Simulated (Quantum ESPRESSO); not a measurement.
# Bi: electron bands

A single layer of Bi with a hexagonal cell, 1.7 Å from its lowest to its highest nuclei, with a = 4.360 Å in the plane. These bands were taken from a PBE calculation by Quantum ESPRESSO (a plane-wave cutoff of 1034 eV). Dots are the computed points. Zero is the top of the valence band.

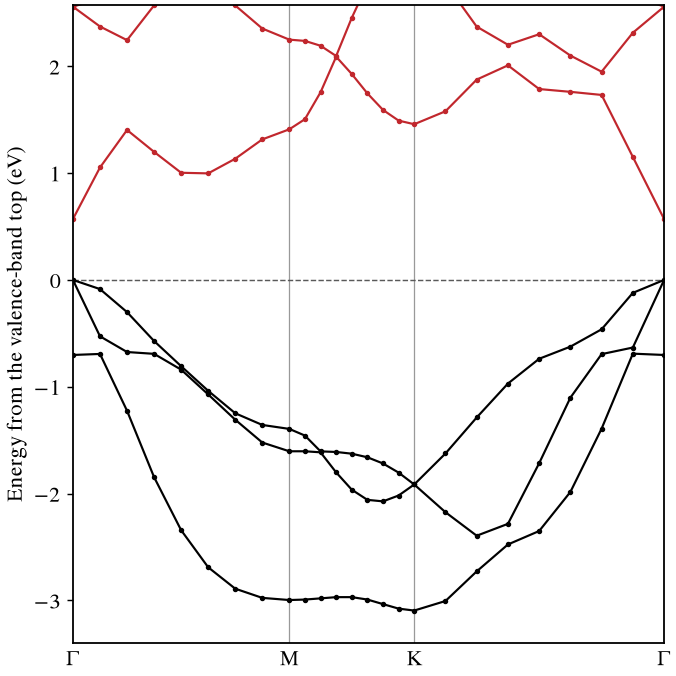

## Exercises

1. Where on the path is the highest filled state?
2. Where does the lowest empty state lie?
3. Is the gap on this path direct, and how large is it?

## Answers

1. At Γ.
2. At Γ.
3. Direct, 0.57 eV.

Spin–orbit coupling is left out.

Measured cost of this study's runs, whether or not they are used above (Quantum ESPRESSO's pw.x, PBE, Bi, 2 atoms, cutoff 76 Ry), all on 4 MPI ranks of Arm Neoverse V1, shared host:

| run | k-mesh | wall time |
| --- | --- | --- |
| SCF | 9×9×1 | 31 s |
| bands at fixed density | – | 18 s |

Each time is that of one step. Some steps read the files of earlier runs, which need not all be listed here.

[This study's Quantum ESPRESSO runs used version 7.5.]
